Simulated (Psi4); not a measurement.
SiN$_{2}$H$_{5}$OF: single-point calculation

The run: single-point calculation of SiN$_{2}$H$_{5}$OF. Method and program: B3LYP/def2-SVP, RKS, dispersion D3(BJ) (Psi4 1.11).

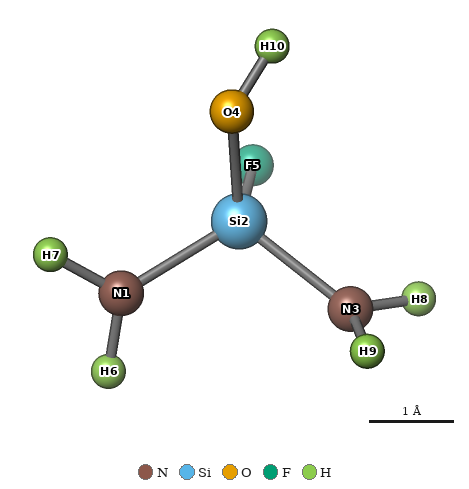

**Figure 1.** The structure as given in the input (ball-and-stick view, seen on its broad side; atoms are numbered from 1 in the order of the input). Bond lengths as drawn: F–Si 1.85 Å, H–N 1.00 to 1.01 Å, H–O 0.96 Å, N–Si 1.68 to 1.69 Å and O–Si 1.64 Å.

The input (job.in)
```
memory 1.6 GB

molecule {
  N     -0.61075003     3.03304067     0.31835271
  Si     0.29480672     0.02497462    -0.19848738
  N     -0.74851107    -1.80560308     2.21299212
  O      3.33273044     0.24985203    -0.74046084
  F     -1.04671930    -1.56299248    -2.99823947
  H     -2.33512512     3.46333130     0.98372528
  H      0.26305933     4.50060197    -0.51180397
  H     -1.22566692    -3.62351961     1.93576930
  H     -0.27645748    -1.44390950     4.01711366
  H      4.08446349    -1.06823194    -1.72651993
  units bohr
  symmetry c1
}

set basis def2-SVP

e, wfn = energy('b3lyp-d3bj', return_wfn=True)
print_variables()
```

Run on 1 thread of Intel Xeon (Sapphire Rapids), 32 GiB of memory available, shared host.

Launch command:
```bash
psi4 -i job.in -o job.out -n 1
```

The program's output
```
Psi4 1.11 release

   => Loading Basis Set <=

    Name: DEF2-SVP
    Role: ORBITAL
    Keyword: BASIS

   => B3LYP-D3(BJ): Empirical Dispersion <=

        s6 =       1.000000
        s8 =       1.988900
        a1 =       0.398100
        a2 =       4.421100

         ---------------------------------------------------------
                                   SCF
                              RKS Reference
                        1 Threads,   1525 MiB Core
         ---------------------------------------------------------

  ==> Geometry <==

    Molecular point group: c1
    Full point group: C1

    Geometry (in Bohr), charge = 0, multiplicity = 1:

       Center              X                  Y                   Z               Mass
    ------------   -----------------  -----------------  -----------------  -----------------
         N           -0.851846079491     3.095205708710     0.674303293152    14.003074004430
         SI           0.053710670509     0.087139658710     0.157463203152    27.976926534650
         N           -0.989607119491    -1.743438041290     2.568942703152    14.003074004430
         O            3.091634390509     0.312017068710    -0.384510256848    15.994914619570
         F           -1.287815349491    -1.500827441290    -2.642288886848    18.998403162730
         H           -2.576221169491     3.525496338710     1.339675863152     1.007825032230
         H            0.021963280509     4.562767008710    -0.155853386848     1.007825032230
         H           -1.466762969491    -3.561354571290     2.291719883152     1.007825032230
         H           -0.517553529491    -1.381744461290     4.373064243152     1.007825032230
         H            3.843367440509    -1.006066901290    -1.370569346848     1.007825032230

  Running in c1 symmetry.

  Rotational constants: A =      0.13012  B =      0.11934  C =      0.10670 [cm^-1]
  Rotational constants: A =   3900.77447  B =   3577.72055  C =   3198.78893 [MHz]
  Nuclear repulsion =  257.543379097785817

  Charge       = 0
  Multiplicity = 1
  Electrons    = 50
  Nalpha       = 25
  Nbeta        = 25

  ==> Algorithm <==

  SCF Algorithm Type is DF.
  DIIS enabled.
  MOM disabled.
  Fractional occupation disabled.
  Guess Type is SAD.
  Energy threshold   = 1.00e-06
  Density threshold  = 1.00e-06
  Integral threshold = 1.00e-12

  ==> Primary Basis <==

  Basis Set: DEF2-SVP
    Blend: DEF2-SVP
    Number of shells: 47
    Number of basis functions: 99
    Number of Cartesian functions: 104
    Spherical Harmonics?: true
    Max angular momentum: 2

  ==> DFT Potential <==

   => LibXC <=

    Version 7.1.2

   => Composite Functional: B3LYP-D3BJ2B <=

    B3LYP-d3bj2b Hyb-GGA Exchange-Correlation Functional

    Deriv               =              1
    GGA                 =           TRUE
    Meta                =          FALSE

    Exchange Hybrid     =           TRUE
    MP2 Hybrid          =          FALSE

   => Exchange Functionals <=

    0.0800   Slater exchange
    0.7200         Becke 88

   => Exact (HF) Exchange <=

    0.2000               HF

   => Correlation Functionals <=

    0.1900   Vosko, Wilk & Nusair (VWN5_RPA)
    0.8100   Lee, Yang & Parr

   => LibXC Density Thresholds  <==

    XC_HYB_GGA_XC_B3LYP:  1.00E-15

   => Molecular Quadrature <=

    Radial Scheme          =       TREUTLER
    Pruning Scheme         =           NONE
    Nuclear Scheme         =       TREUTLER

    Blocking Scheme        =         OCTREE
    BS radius alpha        =              1
    Pruning alpha          =              1
    Radial Points          =             75
    Spherical Points       =            302
    Total Points           =         215890
    Total Blocks           =           1660
    Max Points             =            256
    Max Functions          =             97
    Weights Tolerance      =       1.00E-15

   => Loading Basis Set <=

    Name: (DEF2-SVP AUX)
    Role: JKFIT
    Keyword: DF_BASIS_SCF

  ==> Integral Setup <==

  DFHelper Memory: AOs need 0.042 GiB; user supplied 0.678 GiB.
  SCF_SUBTYPE=INCORE selected. In-core MEM_DF algorithm will be used.
  Using in-core AOs.

  ==> MemDFJK: Density-Fitted J/K Matrices <==

    J tasked:                   Yes
    K tasked:                   Yes
    wK tasked:                   No
    Memory [MiB]:               693
    Algorithm:                 Core
    Schwarz Cutoff:           1E-12
    Mask sparsity (%):       1.2040
    Fitting Condition:        1E-10

   => Auxiliary Basis Set <=

  Basis Set: (DEF2-SVP AUX)
    Blend: DEF2-UNIVERSAL-JKFIT
    Number of shells: 168
    Number of basis functions: 526
    Number of Cartesian functions: 627
    Spherical Harmonics?: true
    Max angular momentum: 4

  Cached 100.0% of DFT collocation blocks in 0.440 [GiB].

  Minimum eigenvalue in the overlap matrix is 1.6047843439E-02.
  Reciprocal condition number of the overlap matrix is 3.3164877507E-03.
    Using symmetric orthogonalization.

  ==> Pre-Iterations <==

  SCF Guess: Superposition of Atomic Densities via on-the-fly atomic UHF (no occupation information).

   -------------------------
    Irrep   Nso     Nmo
   -------------------------
     A         99      99
   -------------------------
    Total      99      99
   -------------------------

  ==> Iterations <==

                           Total Energy        Delta E     RMS |[F,P]|

   @DF-RKS iter SAD:  -576.21393542947214   -5.76214e+02   0.00000e+00
   @DF-RKS iter   1:  -576.37417718062147   -1.60242e-01   1.21139e-02 DIIS/ADIIS
   @DF-RKS iter   2:  -575.85950513702869    5.14672e-01   1.60304e-02 DIIS/ADIIS
   @DF-RKS iter   3:  -576.94615063868514   -1.08665e+00   7.42146e-04 DIIS/ADIIS
   @DF-RKS iter   4:  -576.94703976065557   -8.89122e-04   6.44991e-04 DIIS/ADIIS
   @DF-RKS iter   5:  -576.94842497949980   -1.38522e-03   1.25317e-04 DIIS/ADIIS
   @DF-RKS iter   6:  -576.94848740062014   -6.24211e-05   1.91819e-05 DIIS
   @DF-RKS iter   7:  -576.94848852530629   -1.12469e-06   1.07141e-05 DIIS
   @DF-RKS iter   8:  -576.94848895762595   -4.32320e-07   1.75225e-06 DIIS
   @DF-RKS iter   9:  -576.94848896988265   -1.22567e-08   3.51438e-07 DIIS
  Energy and wave function converged.

  ==> Post-Iterations <==

   Electrons on quadrature grid:
      Ntotal   =   49.9999840919 ; deviation = -1.591e-05

    Orbital Energies [Eh]
    ---------------------

    Doubly Occupied:

       1A    -66.181887     2A    -24.612067     3A    -19.131417
       4A    -14.306889     5A    -14.306667     6A     -5.334279
       7A     -3.698411     8A     -3.696915     9A     -3.695989
      10A     -1.063889    11A     -0.990582    12A     -0.850900
      13A     -0.829632    14A     -0.563368    15A     -0.508753
      16A     -0.498162    17A     -0.467850    18A     -0.429255
      19A     -0.412375    20A     -0.371657    21A     -0.345654
      22A     -0.341091    23A     -0.330288    24A     -0.271193
      25A     -0.267730

    Virtual:

      26A      0.030909    27A      0.073620    28A      0.078184
      29A      0.095212    30A      0.120058    31A      0.132034
      32A      0.173831    33A      0.182615    34A      0.202640
      35A      0.253318    36A      0.404038    37A      0.426604
      38A      0.456033    39A      0.477590    40A      0.525611
      41A      0.577297    42A      0.603906    43A      0.622886
      44A      0.679062    45A      0.733504    46A      0.751315
      47A      0.757264    48A      0.772996    49A      0.797309
      50A      0.831247    51A      0.882480    52A      0.905015
      53A      0.926102    54A      0.987521    55A      0.998278
      56A      1.037275    57A      1.056983    58A      1.082409
      59A      1.195005    60A      1.236303    61A      1.275575
      62A      1.300387    63A      1.306747    64A      1.368374
      65A      1.412988    66A      1.479502    67A      1.641704
      68A      1.666106    69A      1.670638    70A      1.716026
      71A      1.755326    72A      1.800830    73A      1.888086
      74A      1.936644    75A      2.152184    76A      2.155406
      77A      2.173268    78A      2.177962    79A      2.231214
      80A      2.530591    81A      2.550301    82A      2.601782
      83A      2.616835    84A      2.696343    85A      2.769343
      86A      2.825160    87A      2.901466    88A      2.961888
      89A      3.112043    90A      3.116792    91A      3.135623
      92A      3.145769    93A      3.165111    94A      3.175577
      95A      3.183485    96A      3.313552    97A      3.331057
      98A      3.389066    99A      3.695101

    Final Occupation by Irrep:
              A
    DOCC [    25 ]
    NA   [    25 ]
    NB   [    25 ]

  @DF-RKS Final Energy:  -576.94848896988265

   => Energetics <=

    Nuclear Repulsion Energy =            257.5433790977858166
    One-Electron Energy =               -1309.6653928824061950
    Two-Electron Energy =                 520.2904639470210668
    DFT Exchange-Correlation Energy =     -45.1051187461774248
    Empirical Dispersion Energy =          -0.0118203861058592
    VV10 Nonlocal Energy =                  0.0000000000000000
    Total Energy =                       -576.9484889698826464

Computation Completed

Properties will be evaluated at   0.000000,   0.000000,   0.000000 [a0]

Properties computed using the SCF density matrix

 Multipole Moments:

 ------------------------------------------------------------------------------------
     Multipole            Electronic (a.u.)      Nuclear  (a.u.)        Total (a.u.)
 ------------------------------------------------------------------------------------

 L = 1.  Multiply by 2.5417464519 to convert [e a0] to [Debye]
 Dipole X            :         -0.1361957            0.3093070            0.1731113
 Dipole Y            :         -1.7375066            1.8101159            0.0726093
 Dipole Z            :         -3.7383378            4.5285620            0.7902242
 Magnitude           :                                                    0.8122155

 ------------------------------------------------------------------------------------

	total time  =          7 seconds =       0.12 minutes

  Variable Map:
  ----------------------------------------------------------------------------
  "B3LYP-D3(BJ) DISPERSION CORRECTION ENERGY" =>      -0.011820386106
  "CURRENT ENERGY"                            =>    -576.948488969883
  "CURRENT REFERENCE ENERGY"                  =>    -576.948488969883
  "DD SOLVATION ENERGY"                       =>       0.000000000000
  "DFT FUNCTIONAL TOTAL ENERGY"               =>    -576.936668583777
  "DFT TOTAL ENERGY"                          =>    -576.948488969883
  "DFT VV10 ENERGY"                           =>       0.000000000000
  "DFT XC ENERGY"                             =>     -45.105118746177
  "DISPERSION CORRECTION ENERGY"              =>      -0.011820386106
  "GRID ELECTRONS ALPHA"                      =>      24.999992045944
  "GRID ELECTRONS BETA"                       =>      24.999992045944
  "GRID ELECTRONS TOTAL"                      =>      49.999984091888
  "NUCLEAR REPULSION ENERGY"                  =>     257.543379097786
  "ONE-ELECTRON ENERGY"                       =>   -1309.665392882406
  "PCM POLARIZATION ENERGY"                   =>       0.000000000000
  "PE ENERGY"                                 =>       0.000000000000
  "SCF ITERATION ENERGY"                      =>    -576.948488969883
  "SCF ITERATIONS"                            =>       9.000000000000
  "SCF TOTAL ENERGY"                          =>    -576.948488969883
  "TWO-ELECTRON ENERGY"                       =>     520.290463947021
  "XC GRID RADIAL POINTS"                     =>      75.000000000000
  "XC GRID SPHERICAL POINTS"                  =>     302.000000000000
  "XC GRID TOTAL POINTS"                      =>  215890.000000000000

  Array Variable Map:
  ----------------------------------------------------------------------------
  "CURRENT DIPOLE"                            =>       0.173111334166 ... 0.790224239640 1 by 3
  "SCF DIPOLE"                                =>       0.173111334166 ... 0.790224239640 1 by 3
  "SCF TOTAL ENERGIES"                        =>    -576.213935429472 ... -576.948488969883 1 by 10

    Psi4 run time: 0:00:07.18
```

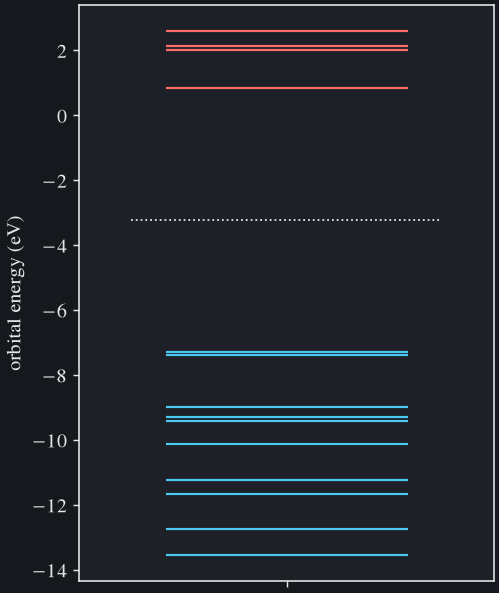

**Figure 2.** Orbital energies near the frontier; the dotted line parts filled from empty levels, and levels within 0.02 eV of each other stand side by side. Highest filled −7.29 eV, lowest empty 0.84 eV, 8.13 eV apart.

Summary

```csv
quantity,value
outcome,converged
total energy,−576.948489 hartree
dispersion energy,−0.011820 hartree
basis functions,99
HOMO,−7.29 eV
LUMO,0.84 eV
dipole moment,2.06 D
wall time,8.4 s
peak memory,0.71 GiB
```
